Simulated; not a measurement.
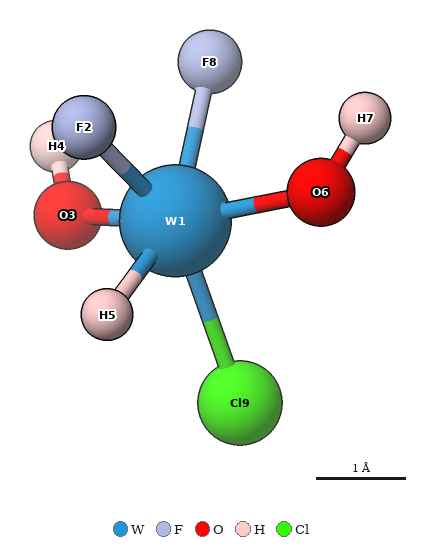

**Figure 1.** The input geometry (ball-and-stick view, seen at a tilt; atoms are numbered from 1 in the order of the input). Sticks mark near contacts. Bond lengths as drawn: Cl–W 2.30 Å, F–W 1.90 to 1.97 Å, H–O 0.98 Å, H–W 1.72 Å and O–W 1.87 Å.

## Molecular dynamics of WH$_{3}$ClO$_{2}$F$_{2}$ (part 1 of 3)

WH$_{3}$ClO$_{2}$F$_{2}$, computed with RKS PBE/def2-SVP.

One setting was made poor on purpose. It belongs to a series of runs on one base structure; here: dynamics from the start. Figures and captions count atoms from 1; the log counts them from 0 in places.

## Log
```
Engine: dft, aarch64-unknown-linux-gnu
Functional definition: PBE
  parameter kappa = 0.804
  parameter beta = 0.06672455060314922
  exchange = pbe_x(kappa = kappa, mu = beta*pi^2/3)
  correlation = pbe_c(beta = beta)
1258 factors; their error is unknown
mean field evaluation 1: about -23890.1755 eV, gradient 9.3e1 eV
mean field evaluation 2: about -23653.4808 eV, gradient 3.1e2 eV
mean field evaluation 4: about -23903.0012 eV, gradient 3.6e1 eV
mean field evaluation 8: about -23905.6949 eV, gradient 2.8e-1 eV
mean field evaluation 16: about -23905.6271 eV, gradient 2.5e-2 eV
mean field -23905.62711157 eV, -878.5155925342 hartree, gradient 1.9e-5 eV, S^2 0.000000; 0 other end points of the search recorded, 0 dependent functions left out
the calculation of the forces begins
reference -23905.62718217 eV, -878.5155951286 hartree; 34, 34 occupied and 87, 87 virtual orbitals, 1258 factors
md step     0: t =     0.00 fs  T =   700.0 K  F+E_penalty+E_count = -23905.62711157 eV  E_kin = 0.633374 eV  conserved = -23904.99373758 eV  (35 SCF iters)
these checks for a lower state are left out or cut short: starts, cluster_reference, orbital_swaps, neighbouring_geometries, increment
1258 factors; their error is unknown
mean field evaluation 32: about -23904.7923 eV, gradient 1.2e-5 eV
mean field -23904.79231782 eV, -878.4849144297 hartree, gradient 1.2e-5 eV, S^2 0.000000; 0 other end points of the search recorded, 0 dependent functions left out
[... from here on the field's lines of each further geometry are left out, up to the last ...]
md step     1: t =     4.00 fs  T =  2521.3 K  F+E_penalty+E_count = -23904.79231782 eV  E_kin = 2.281286 eV  conserved = -23902.50865292 eV  (41 SCF iters)
md step     2: t =     8.00 fs  T = 24530.8 K  F+E_penalty+E_count = -23897.27249601 eV  E_kin = 22.195916 eV  conserved = -23874.66416192 eV  (61 SCF iters)
md step     3: t =    12.00 fs  T = 72376.4 K  F+E_penalty+E_count = -23892.98295469 eV  E_kin = 65.487617 eV  conserved = -23819.12751002 eV  (210 SCF iters)
md step     4: t =    16.00 fs  T = 49944.0 K  F+E_penalty+E_count = -23892.86457898 eV  E_kin = 45.190305 eV  conserved = -23819.17415459 eV  (196 SCF iters)
md step     5: t =    20.00 fs  T = 35910.9 K  F+E_penalty+E_count = -23892.83672976 eV  E_kin = 32.492904 eV  conserved = -23819.15691228 eV  (155 SCF iters)
md step     6: t =    24.00 fs  T = 27757.0 K  F+E_penalty+E_count = -23893.06586899 eV  E_kin = 25.115063 eV  conserved = -23819.17054990 eV  (1383 SCF iters)
md step     7: t =    28.00 fs  T = 21449.5 K  F+E_penalty+E_count = -23893.35862910 eV  E_kin = 19.407906 eV  conserved = -23819.18299468 eV  (301 SCF iters)
md step     8: t =    32.00 fs  T = 16410.6 K  F+E_penalty+E_count = -23893.58973787 eV  E_kin = 14.848637 eV  conserved = -23819.18448166 eV  (140 SCF iters)
md step     9: t =    36.00 fs  T = 12598.6 K  F+E_penalty+E_count = -23893.77042343 eV  E_kin = 11.399439 eV  conserved = -23819.19022402 eV  (129 SCF iters)
md step    10: t =    40.00 fs  T =  9800.8 K  F+E_penalty+E_count = -23893.90929095 eV  E_kin = 8.867927 eV  conserved = -23819.18603529 eV  (95 SCF iters)
md step    11: t =    44.00 fs  T =  7797.2 K  F+E_penalty+E_count = -23894.09208343 eV  E_kin = 7.055028 eV  conserved = -23819.19453056 eV  (58 SCF iters)
md step    12: t =    48.00 fs  T =  6320.1 K  F+E_penalty+E_count = -23894.26325214 eV  E_kin = 5.718522 eV  conserved = -23819.19537593 eV  (65 SCF iters)
md step    13: t =    52.00 fs  T =  5203.0 K  F+E_penalty+E_count = -23894.43917427 eV  E_kin = 4.707775 eV  conserved = -23819.21697342 eV  (45 SCF iters)
md step    14: t =    56.00 fs  T =  4247.9 K  F+E_penalty+E_count = -23894.47533601 eV  E_kin = 3.843595 eV  conserved = -23819.21063086 eV  (46 SCF iters)
md step    15: t =    60.00 fs  T =  3530.2 K  F+E_penalty+E_count = -23894.52937173 eV  E_kin = 3.194238 eV  conserved = -23819.20510808 eV  (46 SCF iters)
md step    16: t =    64.00 fs  T =  3098.2 K  F+E_penalty+E_count = -23894.71824343 eV  E_kin = 2.803351 eV  conserved = -23819.20957379 eV  (45 SCF iters)
md step    17: t =    68.00 fs  T =  2806.0 K  F+E_penalty+E_count = -23894.96109525 eV  E_kin = 2.538880 eV  conserved = -23819.22706987 eV  (45 SCF iters)
md step    18: t =    72.00 fs  T =  2470.2 K  F+E_penalty+E_count = -23895.07312251 eV  E_kin = 2.235085 eV  conserved = -23819.22308940 eV  (46 SCF iters)
md step    19: t =    76.00 fs  T =  2131.7 K  F+E_penalty+E_count = -23895.11857389 eV  E_kin = 1.928784 eV  conserved = -23819.22309297 eV  (48 SCF iters)
md step    20: t =    80.00 fs  T =  1838.1 K  F+E_penalty+E_count = -23895.14112012 eV  E_kin = 1.663124 eV  conserved = -23819.21977029 eV  (132 SCF iters)
md step    21: t =    84.00 fs  T =  1615.1 K  F+E_penalty+E_count = -23895.18321029 eV  E_kin = 1.461364 eV  conserved = -23819.21997659 eV  (53 SCF iters)
md step    22: t =    88.00 fs  T =  1463.0 K  F+E_penalty+E_count = -23895.25629885 eV  E_kin = 1.323764 eV  conserved = -23819.22185115 eV  (98 SCF iters)
md step    23: t =    92.00 fs  T =  1346.8 K  F+E_penalty+E_count = -23895.33820580 eV  E_kin = 1.218641 eV  conserved = -23819.22536368 eV  (46 SCF iters)
md step    24: t =    96.00 fs  T =  1226.5 K  F+E_penalty+E_count = -23895.39397710 eV  E_kin = 1.109786 eV  conserved = -23819.22796147 eV  (46 SCF iters)
md step    25: t =   100.00 fs  T =  1090.1 K  F+E_penalty+E_count = -23895.41008669 eV  E_kin = 0.986319 eV  conserved = -23819.22682192 eV  (46 SCF iters)
md step    26: t =   104.00 fs  T =   961.3 K  F+E_penalty+E_count = -23895.41293048 eV  E_kin = 0.869824 eV  conserved = -23819.22595167 eV  (39 SCF iters)
md step    27: t =   108.00 fs  T =   874.8 K  F+E_penalty+E_count = -23895.43582922 eV  E_kin = 0.791560 eV  conserved = -23819.22331491 eV  (46 SCF iters)
md step    28: t =   112.00 fs  T =   836.1 K  F+E_penalty+E_count = -23895.50196626 eV  E_kin = 0.756562 eV  conserved = -23819.23108299 eV  (46 SCF iters)
md step    29: t =   116.00 fs  T =   770.1 K  F+E_penalty+E_count = -23895.52973414 eV  E_kin = 0.696785 eV  conserved = -23819.23397991 eV  (46 SCF iters)
md step    30: t =   120.00 fs  T =   642.0 K  F+E_penalty+E_count = -23895.48520973 eV  E_kin = 0.580874 eV  conserved = -23819.23353579 eV  (45 SCF iters)
md step    31: t =   124.00 fs  T =   504.1 K  F+E_penalty+E_count = -23895.40831414 eV  E_kin = 0.456119 eV  conserved = -23819.22522832 eV  (46 SCF iters)
md step    32: t =   128.00 fs  T =   450.3 K  F+E_penalty+E_count = -23895.40684160 eV  E_kin = 0.407465 eV  conserved = -23819.22741056 eV  (41 SCF iters)
md step    33: t =   132.00 fs  T =   461.4 K  F+E_penalty+E_count = -23895.46315296 eV  E_kin = 0.417448 eV  conserved = -23819.23240328 eV  (47 SCF iters)
md step    34: t =   136.00 fs  T =   454.4 K  F+E_penalty+E_count = -23895.50153500 eV  E_kin = 0.411139 eV  conserved = -23819.23714506 eV  (46 SCF iters)
md step    35: t =   140.00 fs  T =   390.7 K  F+E_penalty+E_count = -23895.47437815 eV  E_kin = 0.353496 eV  conserved = -23819.23214670 eV  (46 SCF iters)
md step    36: t =   144.00 fs  T =   337.7 K  F+E_penalty+E_count = -23895.45258788 eV  E_kin = 0.305575 eV  conserved = -23819.22884794 eV  (38 SCF iters)
md step    37: t =   148.00 fs  T =   349.9 K  F+E_penalty+E_count = -23895.49192218 eV  E_kin = 0.316641 eV  conserved = -23819.23038854 eV  (39 SCF iters)
md step    38: t =   152.00 fs  T =   395.5 K  F+E_penalty+E_count = -23895.56700302 eV  E_kin = 0.357843 eV  conserved = -23819.23637431 eV  (46 SCF iters)
md step    39: t =   156.00 fs  T =   399.7 K  F+E_penalty+E_count = -23895.60024473 eV  E_kin = 0.361669 eV  conserved = -23819.23709392 eV  (46 SCF iters)
the calculation of the forces begins
reference -23895.58295942 eV, -878.1464767509 hartree; 34, 34 occupied and 87, 87 virtual orbitals, 1258 factors
1258 factors; their error is unknown
mean field evaluation 800: about -23894.3598 eV, gradient 7.0e0 eV
mean field -23895.58285205 eV, -878.1464728050 hartree, gradient 1.3e-5 eV, S^2 0.000000; 3 other end points of the search recorded, 0 dependent functions left out
the calculation of the forces begins
reference -23895.58295942 eV, -878.1464767509 hartree; 34, 34 occupied and 87, 87 virtual orbitals, 1258 factors
md step    40: t =   160.00 fs  T =   355.1 K  F+E_penalty+E_count = -23895.58285205 eV  E_kin = 0.321307 eV  conserved = -23819.23377376 eV  (114 SCF iters)
```

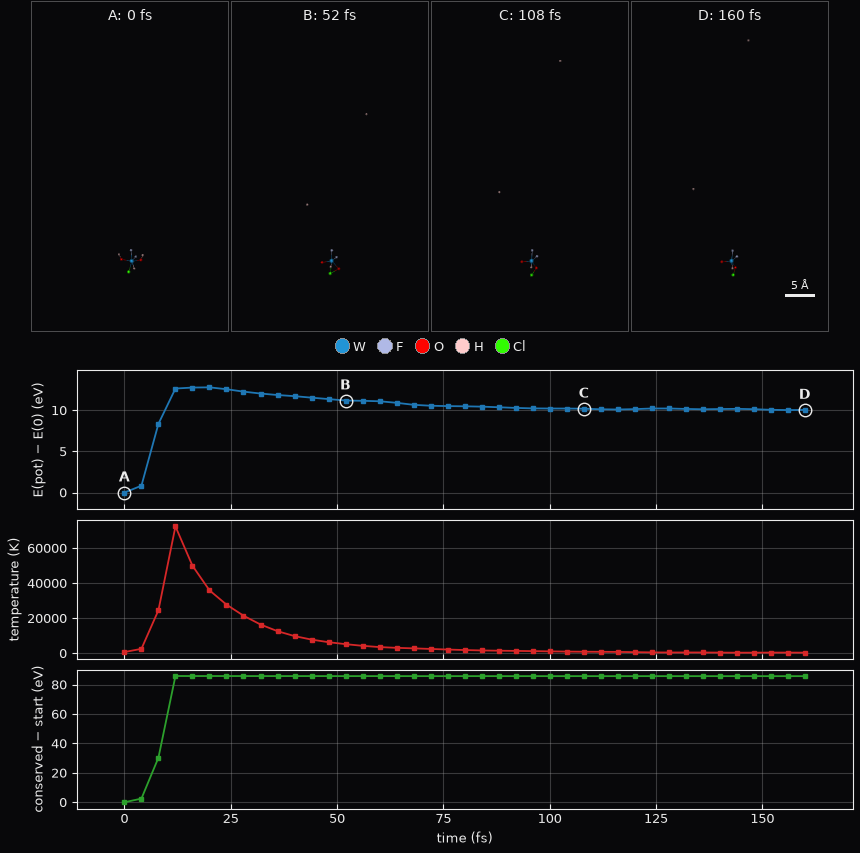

**Figure 2.** Frames of the molecular dynamics (ball-and-stick, seen at a tilt) above the curves, on which the letters mark them. The trajectory kept here has 41 frames over 160 fs. The temperature starts at 700 K, ranges from 338 to 72376 K and averages 798 K over the second half. The potential energy ends 10.044 eV above its first value. The conserved quantity stays within 86 eV. After an unweighted best fit of the last frame on the first, the root-mean-square displacement is 11.87 Å, and H7 has moved furthest (31.11 Å).

```
Total energy: -23895.58295942 eV, -878.1464767509 hartree
Atom 0 at     0.169850     0.156876     0.090653 Å, force     1.203287    -0.097444     0.294996 eV/Å
Atom 1 at    -0.087887     0.538216     1.947116 Å, force     0.081806    -0.323091    -0.344205 eV/Å
Atom 2 at     1.718942    -0.333376    -0.444748 Å, force    -0.469318     0.172329     0.324759 eV/Å
Atom 3 at     3.708401   -12.768109     4.694147 Å, force    -0.000001     0.000006     0.000003 eV/Å
Atom 4 at     0.777900     1.783031     0.326817 Å, force    -0.151656    -0.147787    -0.030286 eV/Å
Atom 5 at    -0.816749     0.788157    -1.332630 Å, force    -0.659341     0.380019    -1.651244 eV/Å
Atom 6 at   -10.346854   -31.570395    19.529725 Å, force    -0.000001     0.000000    -0.000000 eV/Å
Atom 7 at    -0.595386    -1.527360     0.619531 Å, force    -0.128068     0.348914     0.034145 eV/Å
Atom 8 at    -0.796502     1.179062    -3.050662 Å, force     0.123292    -0.332946     1.371833 eV/Å
Dipole moment:    -0.231361     0.235736    -0.733106 e Å
```

## Trajectory as extended XYZ (Å, eV, eV/Å), 41 frames, from step=0 to step=40
```
9
Properties=species:S:1:pos:R:3:forces:R:3 step=0 time_fs=0.0 energy=-23905.62711 temperature=700.0
W     0.0102    0.1111   -0.0559    0.0001  -0.0011   0.0051
F     0.2411    0.5772    1.7713    0.0000   0.0008   0.0006
O     1.7765   -0.4404   -0.3421    0.0013  -0.0005  -0.0004
H     2.1460   -1.2863   -0.0181    0.0000   0.0006  -0.0002
H     0.1601    1.8231    0.0381    0.0000  -0.0026   0.0003
O    -1.8430   -0.1394    0.0357   -0.0013  -0.0004  -0.0005
H    -2.2719   -0.9192    0.4420    0.0005   0.0006   0.0000
F    -0.0529   -1.6792    0.7680   -0.0001   0.0011  -0.0004
Cl   -0.1661    0.7449   -2.2550   -0.0004   0.0016  -0.0046
9
Properties=species:S:1:pos:R:3:forces:R:3 step=1 time_fs=4.0 energy=-23904.79232 temperature=2521.3
W     0.0165    0.1089   -0.0597   -1.0202   1.1307   0.3948
F     0.2068    0.6004    1.7658    0.1719  -0.4342   0.3929
O     1.7755   -0.4879   -0.3427   -2.8703   9.7238  -3.7588
H     1.9821   -1.2463   -0.0419    2.9545  -9.7677   3.8104
H     0.0901    1.8575    0.2028    0.0293  -0.6273  -0.7772
O    -1.8702   -0.1432    0.0371    0.0452  -2.0898   0.9964
H    -2.2264   -0.9997    0.5135    0.7855   1.9972  -1.0855
F    -0.0329   -1.6666    0.7803   -0.1339  -0.0096   0.0001
Cl   -0.1732    0.7600   -2.2452    0.0380   0.0770   0.0269
9
Properties=species:S:1:pos:R:3:forces:R:3 step=2 time_fs=8.0 energy=-23897.27250 temperature=24530.8
W     0.0220    0.1078   -0.0632    1.1797  -0.4197   0.1907
F     0.1740    0.6201    1.7634    0.1227  -0.2347   0.5778
O     1.7468   -0.4416   -0.3796   -1.1146  -0.1450   0.4219
H     2.2706   -2.7008    0.5173   -0.5592   1.2311  -0.2934
H     0.0246    1.7958    0.2482    0.3119   0.4673  -0.7031
O    -1.8969   -0.1671    0.0481    8.0290  24.9722 -15.4669
H    -2.0608   -0.7744    0.4188   -7.5601 -25.5634  15.5696
F    -0.0140   -1.6542    0.7925   -0.3356  -0.5591   0.0437
Cl   -0.1801    0.7755   -2.2352   -0.0738   0.2513  -0.3403
9
Properties=species:S:1:pos:R:3:forces:R:3 step=3 time_fs=12.0 energy=-23892.98295 temperature=72376.4
W     0.0283    0.1063   -0.0664    0.7098  -1.8250   1.8285
F     0.1432    0.6372    1.7658    0.2423   0.2994   0.3312
O     1.7085   -0.3981   -0.4113   -0.5126   0.5738  -0.3910
H     2.4658   -3.9245    1.0149   -0.1338   0.1638  -0.0201
H     0.0082    1.8065    0.1862    0.0444   0.8155  -0.2180
O    -1.8465    0.0470   -0.0881    0.7004  -0.4501  -0.4791
H    -3.0402   -4.4105    2.6744    0.0189   0.0317  -0.0169
F     0.0016   -1.6466    0.8047   -0.7665  -0.1735   0.0079
Cl   -0.1871    0.7916   -2.2271   -0.3030   0.5643  -1.0424
9
Properties=species:S:1:pos:R:3:forces:R:3 step=4 time_fs=16.0 energy=-23892.86458 temperature=49944.0
W     0.0343    0.1036   -0.0678    0.0960  -0.8200   3.8747
F     0.1181    0.6545    1.7704    0.2107   0.3844  -0.2078
O     1.6704   -0.3549   -0.4426    1.3318   0.2493  -1.0717
H     2.6169   -4.9690    1.4463   -0.0287   0.0468  -0.0068
H     0.0003    1.9328    0.1009    0.1368  -0.3012  -0.1734
O    -1.7962    0.2297   -0.2113   -0.8018  -0.4373  -0.4669
H    -3.8923   -7.5792    4.6406   -0.0005   0.0027  -0.0007
F     0.0094   -1.6413    0.8155   -0.8491   0.2844  -0.4150
Cl   -0.1944    0.8079   -2.2242   -0.0952   0.5911  -1.5324
9
Properties=species:S:1:pos:R:3:forces:R:3 step=5 time_fs=20.0 energy=-23892.83673 temperature=35910.9
W     0.0393    0.1007   -0.0659   -0.5486  -0.5855   5.3141
F     0.0989    0.6717    1.7727    0.1911   0.3019  -0.5653
O     1.6506   -0.3170   -0.4779    2.2795   0.1742  -1.5490
H     2.7382   -5.8279    1.8028   -0.0071   0.0162  -0.0032
H     0.0129    1.9952    0.0059    0.2020  -0.6693  -0.0586
O    -1.7616    0.3773   -0.3176   -1.1775  -0.2054  -0.7430
H    -4.5984  -10.2046    6.2698   -0.0004   0.0009  -0.0001
F     0.0095   -1.6348    0.8212   -0.8142   0.4254  -0.5829
Cl   -0.2009    0.8237   -2.2280   -0.1248   0.5416  -1.8118
9
Properties=species:S:1:pos:R:3:forces:R:3 step=6 time_fs=24.0 energy=-23893.06587 temperature=27757.0
W     0.0433    0.0977   -0.0602   -0.4399  -0.8212   5.2119
F     0.0837    0.6888    1.7703    0.1562   0.1368  -0.6763
O     1.6540   -0.2825   -0.5225    1.6206   0.4384  -1.3997
H     2.8423   -6.5705    2.1115   -0.0025   0.0083  -0.0018
H     0.0527    1.9537   -0.0849    0.3591  -0.4107   0.1105
O    -1.7422    0.5034   -0.4164   -0.5087  -0.1343  -1.0820
H    -5.2108  -12.4811    7.6825   -0.0002   0.0004   0.0000
F     0.0035   -1.6259    0.8218   -0.7168   0.3411  -0.4710
Cl   -0.2070    0.8397   -2.2386   -0.4678   0.4411  -1.6915
9
Properties=species:S:1:pos:R:3:forces:R:3 step=7 time_fs=28.0 energy=-23893.35863 temperature=21449.5
W     0.0464    0.0944   -0.0510    0.5017  -1.0247   3.4275
F     0.0716    0.7049    1.7632    0.1192   0.0014  -0.5597
O     1.6716   -0.2483   -0.5742    0.0315   0.6614  -0.5979
H     2.9332   -7.2201    2.3818   -0.0013   0.0054  -0.0012
H     0.1392    1.8583   -0.1486    0.5294   0.2748   0.3011
O    -1.7298    0.6128   -0.5128    0.3465  -0.3144  -1.1444
H    -5.7475  -14.4762    8.9206   -0.0001   0.0002   0.0000
F    -0.0073   -1.6155    0.8188   -0.6305   0.0622  -0.1553
Cl   -0.2142    0.8555   -2.2548   -0.8964   0.3337  -1.2701
9
Properties=species:S:1:pos:R:3:forces:R:3 step=8 time_fs=32.0 energy=-23893.58974 temperature=16410.6
W     0.0495    0.0908   -0.0404    1.3837  -0.3361   1.3355
F     0.0620    0.7189    1.7526    0.0742  -0.1128  -0.2765
O     1.6872   -0.2126   -0.6246   -1.3416   0.5815   0.2803
H     3.0121   -7.7847    2.6169   -0.0007   0.0034  -0.0007
H     0.2903    1.8146   -0.1609    0.4933   0.3449   0.3781
O    -1.7159    0.7051   -0.6070    1.1922  -0.5431  -1.0310
H    -6.2147  -16.2128    9.9984   -0.0001   0.0001   0.0000
F    -0.0215   -1.6060    0.8149   -0.5262  -0.2164   0.1225
Cl   -0.2242    0.8706   -2.2741   -1.2748   0.2785  -0.8083
9
Properties=species:S:1:pos:R:3:forces:R:3 step=9 time_fs=36.0 energy=-23893.77042 temperature=12598.6
W     0.0533    0.0874   -0.0301    2.0824   1.2203  -0.2947
F     0.0542    0.7303    1.7414   -0.0034  -0.2443   0.1528
O     1.6887   -0.1763   -0.6659   -1.9584   0.1885   0.9029
H     3.0806   -8.2748    2.8211   -0.0003   0.0019  -0.0004
H     0.4922    1.8260   -0.1174    0.0409  -0.3986   0.2800
O    -1.6930    0.7804   -0.6982    1.8050  -0.7275  -0.8095
H    -6.6207  -17.7216   10.9348    0.0000   0.0000   0.0000
F    -0.0378   -1.5994    0.8125   -0.4348  -0.3476   0.2492
Cl   -0.2381    0.8849   -2.2941   -1.5314   0.3073  -0.4803
9
Properties=species:S:1:pos:R:3:forces:R:3 step=10 time_fs=40.0 energy=-23893.90929 temperature=9800.8
W     0.0583    0.0854   -0.0213    2.2516   2.2068  -1.2902
F     0.0473    0.7383    1.7328   -0.1315  -0.4014   0.6904
O     1.6723   -0.1429   -0.6938   -1.7040  -0.4001   1.0791
H     3.1403   -8.7023    2.9992   -0.0001   0.0009  -0.0001
H     0.6742    1.7788   -0.0394   -0.4047  -0.5605   0.1096
O    -1.6568    0.8396   -0.7851    2.0830  -0.8170  -0.7095
H    -6.9750  -19.0384   11.7520    0.0000   0.0000   0.0000
F    -0.0553   -1.5962    0.8123   -0.3433  -0.4134   0.3921
Cl   -0.2564    0.8986   -2.3135   -1.7509   0.3846  -0.2714
9
Properties=species:S:1:pos:R:3:forces:R:3 step=11 time_fs=44.0 energy=-23894.09208 temperature=7797.2
W     0.0644    0.0853   -0.0146    1.5292   2.1540  -1.5799
F     0.0403    0.7423    1.7304   -0.2986  -0.5700   1.2139
O     1.6424   -0.1172   -0.7086   -0.6622  -1.0557   0.7640
H     3.1928   -9.0779    3.1558    0.0000   0.0003   0.0000
H     0.7760    1.6567    0.0450   -0.4673   0.1586   0.0007
O    -1.6061    0.8842   -0.8679    2.1018  -0.7726  -0.8049
H    -7.2864  -20.1958   12.4703    0.0000   0.0000   0.0000
F    -0.0733   -1.5967    0.8151   -0.2316  -0.3903   0.5400
Cl   -0.2797    0.9122   -2.3317   -1.9713   0.4756  -0.1338
9
Properties=species:S:1:pos:R:3:forces:R:3 step=12 time_fs=48.0 energy=-23894.26325 temperature=6320.1
W     0.0710    0.0870   -0.0099   -0.1222   1.5810  -1.2099
F     0.0318    0.7414    1.7377   -0.3996  -0.7012   1.4501
O     1.6099   -0.1041   -0.7146    0.8166  -1.4726   0.2076
H     3.2393   -9.4103    3.2944    0.0000   0.0000   0.0000
H     0.7986    1.5715    0.1198   -0.1794   1.0084  -0.0672
O    -1.5420    0.9166   -0.9485    1.7720  -0.7423  -0.4725
H    -7.5621  -21.2205   13.1062    0.0000   0.0000   0.0000
F    -0.0911   -1.6000    0.8218   -0.1278  -0.1978   0.4932
Cl   -0.3084    0.9262   -2.3484   -1.7596   0.5246  -0.4013
```

Time and hardware: the PBE/def2-SVP dynamics run behind this (9 atoms in its input) needed 3.1 min of wall time on 2 threads of Arm Neoverse V2, with a peak memory of 0.26 GiB. Command: `dft run input.yaml --threads 2 --pin off --max-ram 3072MiB --backend cpu --events-out ev --progress --plain --runs-dir out`. The host was shared, so the time is rough. The program was a development build.
